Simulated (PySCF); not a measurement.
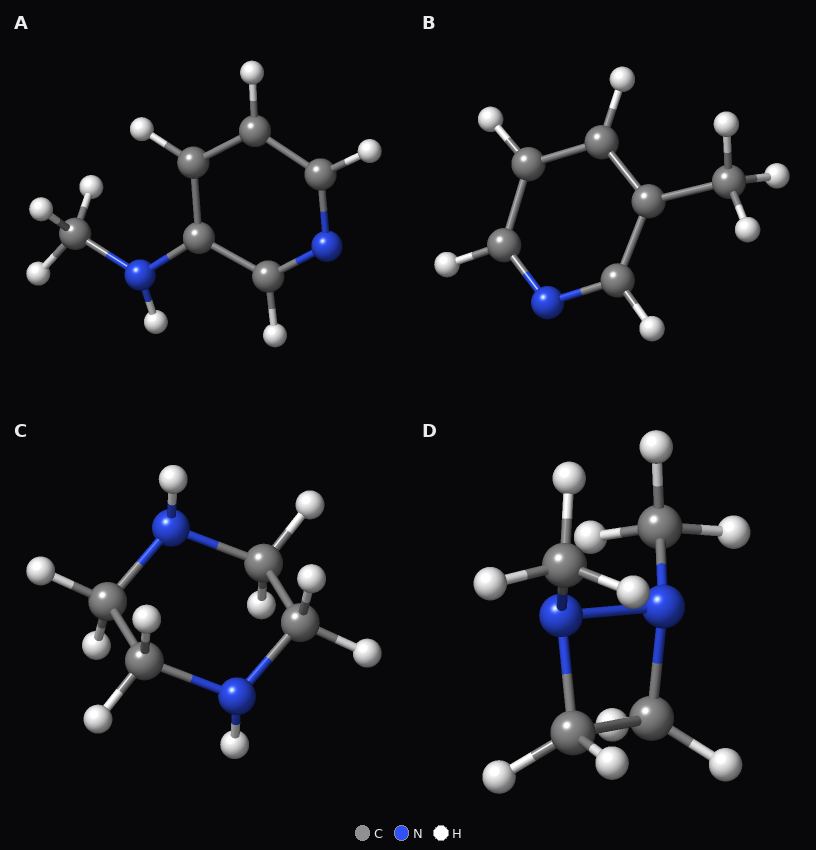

Figure drawn from computed geometries.

### Match each picture to its SMILES.
(1) CNc1cccnc1
(2) CN1CCN1C
(3) Cc1cccnc1
(4) C1CNCCN1

A is (1), B is (3), C is (4), D is (2).

Cost: 4 timed runs behind this (inputs of 14 to 16 atoms) needed 1.9 to 5.8 min of wall time each, on 1 to 2 threads of Intel Xeon 6975P-C or Intel Xeon Platinum 8259CL. The hosts were shared with other jobs.
